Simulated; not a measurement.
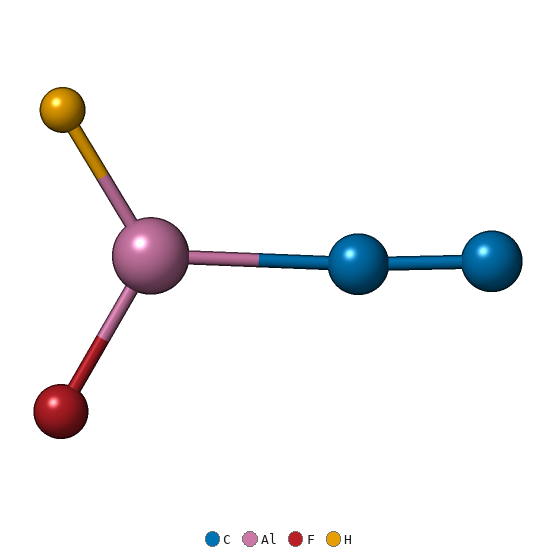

(Drawn from a calculation with the program.)

Rendered structure (ball-and-stick style). Every bond is drawn as one stick, whatever its order.

The species is neutral and a spin doublet.

Description:

It has 5 atoms: 2 carbon, 1 hydrogen, 1 aluminium and 1 fluorine (C₂HAlF). This geometry has Cs symmetry. It is an open-shell species. All atoms lie on one plane. Coordination: 1 C linear; 1 Al trigonal planar.

Time and hardware: the PBE0-D4/def2-TZVP run behind this (5 atoms in its input) took 30 s (wall time) on 2 threads of Arm Neoverse V1. The host was shared, and the program was a development build.
